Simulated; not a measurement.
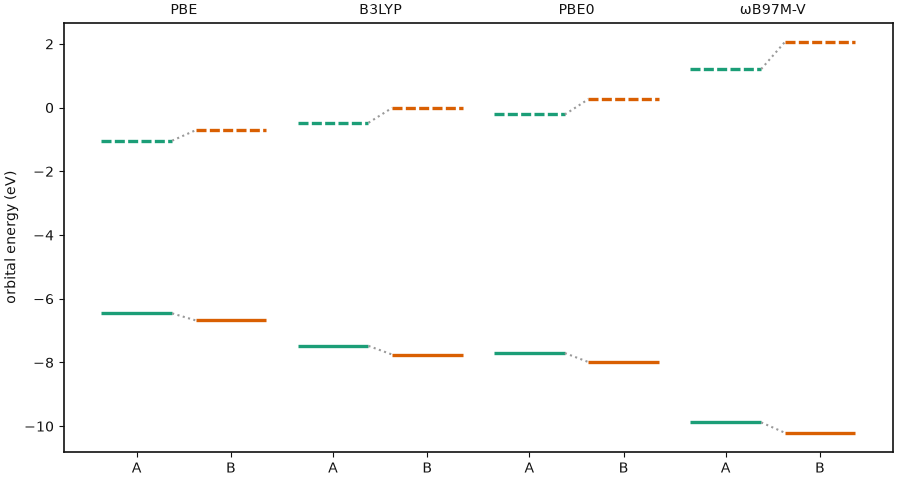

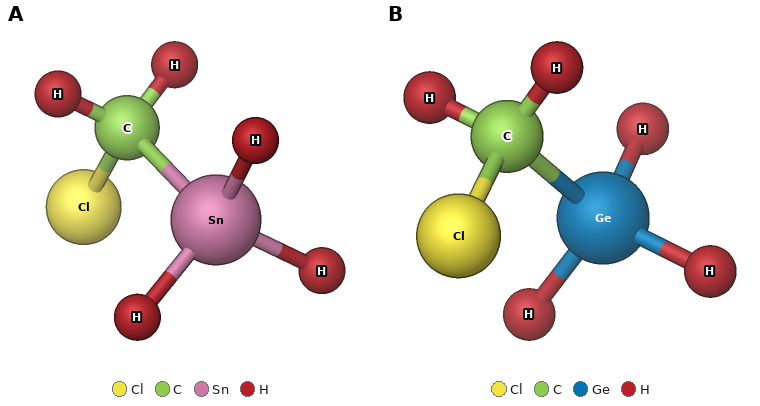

One change: A, CH₅ClSn (SMILES Cl[CH2][SnH3]), becomes B, CH₅ClGe (SMILES Cl[CH2][GeH3]). SnH₃ on C is replaced by GeH₃. HOMO (solid) and LUMO (dashed) computed in def2-TZVPP at PBE0-D4/def2-TZVP geometries, both minima by their frequencies, gas phase. Empty levels above zero depend strongly on the basis.

### What does the change do to HOMO and LUMO?

PBE: the HOMO falls by 0.22 eV, the LUMO rises by 0.33 eV, and the separation goes from 5.42 to 5.97 eV. B3LYP: the HOMO falls by 0.27 eV, the LUMO rises by 0.47 eV, and the separation goes from 7.00 to 7.74 eV. PBE0: the HOMO falls by 0.28 eV, the LUMO rises by 0.48 eV, and the separation goes from 7.49 to 8.25 eV. ωB97M-V: the HOMO falls by 0.32 eV, the LUMO rises by 0.85 eV, and the separation goes from 11.09 to 12.26 eV.

### Do the functionals agree on the effect?

They agree on the direction for both levels; the HOMO shift lies between −0.32 and −0.22 eV and the LUMO shift between 0.33 and 0.85 eV, while the separations themselves differ by up to 6.3 eV between functionals.

Caveats: core potentials past krypton; spin-orbit coupling is left out, and with Sn it can shift these values.
